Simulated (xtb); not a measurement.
**Frequency calculation of CH5AlFPS (part 1 of 2)**

CH5AlFPS, computed with GFN1-xTB (xtb 6.7.1).

The geometry was optimised with GFN1-xTB.

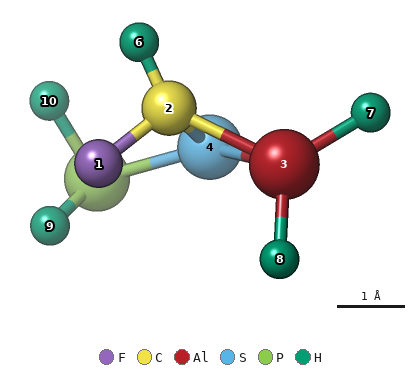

*The input geometry (ball-and-stick view, seen at a tilt; atoms are numbered from 1 in the order of the input). Sticks mark near contacts.*

Summary

| quantity | value |
| --- | --- |
| outcome | converged |
| electrons treated | 30 |
| total energy | −17.577768 hartree |
| dispersion energy | −0.004169 hartree |
| basis functions | 48 |
| HOMO | −11.02 eV |
| LUMO | −6.93 eV |
| zero-point energy | 0.049973 hartree |
| dipole moment | 1.64 D |
| wavenumbers, lowest and highest | 37 and 2969 cm⁻¹ |
| hardware | 1 thread of Intel Xeon @ 2.50GHz (Skylake/Cascade Lake), 189 GiB of memory available, shared host |
| wall time | 2.3 s |
| peak memory | 0.072 GiB |

Remarks

Settings chosen away from the usual ones: method = gfn1-xtb; task = frequencies; x = {"symmetry_threshold": 0.001}; geo = {"prev": "A"}.

Input file (start.xyz)
```
10

F     -1.02050    -0.08753     1.18056
C      0.33803    -0.14073     0.87090
Al     0.79177    -1.84516    -0.02694
S      0.49208     0.34493    -0.92265
P     -0.84601     1.93002    -1.22667
H      0.79916     0.63986     1.48561
H      2.25374    -2.14187    -0.38977
H     -0.38281    -2.77465    -0.32437
H     -1.95142     1.40001    -0.55039
H     -0.47402     2.67513    -0.09628
```

File xtb.inp
```
$symmetry
   desy=0.001
$end
```

Run as:
```bash
xtb start.xyz --hess -I xtb.inp --gfn1 --uhf 0 | tee xtb.out
```

Output
```
* xtb version 6.7.1
   ID    Z sym.   atoms
    1    9 F      1
    2    6 C      2
    3   13 Al     3
    4   16 S      4
    5   15 P      5
    6    1 H      6-10

           -------------------------------------------------
          |                Calculation Setup                |
           -------------------------------------------------

          program call               : xtb start.xyz --hess -I xtb.inp --gfn1 --uhf 0
          coordinate file            : start.xyz
          omp threads                :                     1

########################################################################
[WARNING] Please study the warnings concerning your input carefully
-1- prog_main_parseArguments: The use of '--gfn1' is discouraged, please use '--gfn 1' next time
########################################################################

           -------------------------------------------------
          |                 G F N 1 - x T B                 |
           -------------------------------------------------

      * Hamiltonian:
        H0-scaling (s, p, d)           1.850000    2.250000    2.000000
        zeta-weighting                 0.000000
      * Dispersion:
        s8                             2.400000
        a1                             0.630000
        a2                             5.000000
        s9                             0.000000
      * Repulsion:
        kExp                           1.500000
        rExp                           1.000000
      * Coulomb:
        alpha                          2.000000
        third order                    atomic
        anisotropic                    false
      * Halogen bond correction:
        rad-scale                      1.300000
        damping                        0.440000

          ...................................................
          :                      SETUP                      :
          :.................................................:
          :  # basis functions                  48          :
          :  # atomic orbitals                  45          :
          :  # shells                           23          :
          :  # electrons                        30          :
          :  # halogen bonds                     0          :
          :  max. iterations                   250          :
          :  Hamiltonian                  GFN1-xTB          :
          :  restarted?                      false          :
          :  GBSA solvation                  false          :
          :  PC potential                    false          :
          :  electronic temp.          300.0000000     K    :
          :  accuracy                    1.0000000          :
          :  -> integral cutoff          0.2500000E+02      :
          :  -> integral neglect         0.1000000E-07      :
          :  -> SCF convergence          0.1000000E-05 Eh   :
          :  -> wf. convergence          0.2000000E-04 e    :
          :  Broyden damping             0.4000000          :
          :  net charge                          0          :
          :  unpaired electrons                  0          :
          ...................................................

 iter      E             dE          RMSdq      gap      omega  full diag
   1    -17.5711579 -0.175712E+02  0.512E+00    4.32       0.0  T
   2    -17.6285105 -0.573526E-01  0.304E+00    3.79       1.0  T
   3    -17.6114921  0.170184E-01  0.189E+00    4.52       1.0  T
   4    -17.6403472 -0.288551E-01  0.551E-01    3.86       1.0  T
   5    -17.6450758 -0.472859E-02  0.134E-01    4.14       1.0  T
   6    -17.6451941 -0.118366E-03  0.317E-02    4.07       1.0  T
   7    -17.6452134 -0.192731E-04  0.326E-03    4.08       9.7  T
   8    -17.6452134  0.990457E-08  0.231E-03    4.09      13.7  T
   9    -17.6452135 -0.872989E-07  0.623E-04    4.09      50.8  T
  10    -17.6452135 -0.386229E-08  0.823E-05    4.09     384.4  T
  11    -17.6452135 -0.520579E-10  0.746E-06    4.09    4240.1  T

   *** convergence criteria satisfied after 11 iterations ***

         #    Occupation            Energy/Eh            Energy/eV
      -------------------------------------------------------------
         1        2.0000           -0.8974771             -24.4216
       ...           ...                  ...                  ...
         9        2.0000           -0.5101369             -13.8815
        10        2.0000           -0.4978564             -13.5474
        11        2.0000           -0.4727853             -12.8651
        12        2.0000           -0.4531586             -12.3311
        13        2.0000           -0.4512845             -12.2801
        14        2.0000           -0.4334140             -11.7938
        15        2.0000           -0.4050147             -11.0210 (HOMO)
        16                         -0.2548466              -6.9347 (LUMO)
        17                         -0.2107911              -5.7359
        18                         -0.1924996              -5.2382
        19                         -0.1844639              -5.0195
        20                         -0.1169726              -3.1830
       ...                                ...                  ...
        45                          1.1801594              32.1138
      -------------------------------------------------------------
                  HL-Gap            0.1501681 Eh            4.0863 eV
             Fermi-level           -0.3299306 Eh           -8.9779 eV

 SCC (total)                   0 d,  0 h,  0 min,  0.129 sec
 SCC setup                      ...        0 min,  0.000 sec (  0.108%)
 Dispersion                     ...        0 min,  0.000 sec (  0.042%)
 classical contributions        ...        0 min,  0.000 sec (  0.021%)
 integral evaluation            ...        0 min,  0.042 sec ( 32.812%)
 iterations                     ...        0 min,  0.031 sec ( 24.362%)
 molecular gradient             ...        0 min,  0.055 sec ( 42.378%)
 printout                       ...        0 min,  0.000 sec (  0.256%)

         :::::::::::::::::::::::::::::::::::::::::::::::::::::
         ::                     SUMMARY                     ::
         :::::::::::::::::::::::::::::::::::::::::::::::::::::
         :: total energy             -17.577767530515 Eh    ::
         :: gradient norm              0.000053590454 Eh/a0 ::
         :: HOMO-LUMO gap              4.086283002215 eV    ::
         ::.................................................::
         :: SCC energy               -17.645213498305 Eh    ::
         :: -> electrostatic           0.021260283024 Eh    ::
         :: repulsion energy           0.071614808111 Eh    ::
         :: dispersion energy         -0.004168840321 Eh    ::
         :: halogen bond corr.         0.000000000000 Eh    ::
         :: add. restraining           0.000000000000 Eh    ::
         :: total charge               0.000000000000 e     ::
         :::::::::::::::::::::::::::::::::::::::::::::::::::::

           -------------------------------------------------
          |                Numerical Hessian                |
           -------------------------------------------------
step length          :   0.00500
SCC accuracy         :   0.30000
Hessian scale factor :   1.00000
frozen atoms in %    :   0.00000    0
RMS gradient         :   0.00005
estimated CPU  time      0.03 min

writing file <hessian>.

 projected vibrational frequencies (cm⁻¹)
eigval :       -0.00    -0.00     0.00     0.00     0.00     0.00
eigval :       37.36   101.01   129.77   160.53   236.04   320.19
eigval :      367.46   477.83   494.02   531.39   558.63   651.08
eigval :      735.03   804.91   837.67   978.47  1042.62  1188.17
eigval :     1261.11  1744.56  1779.25  2236.47  2293.34  2968.68
           -------------------------------------------------
          |                Property Printout                |
           -------------------------------------------------

    * Orbital Energies and Occupations
```
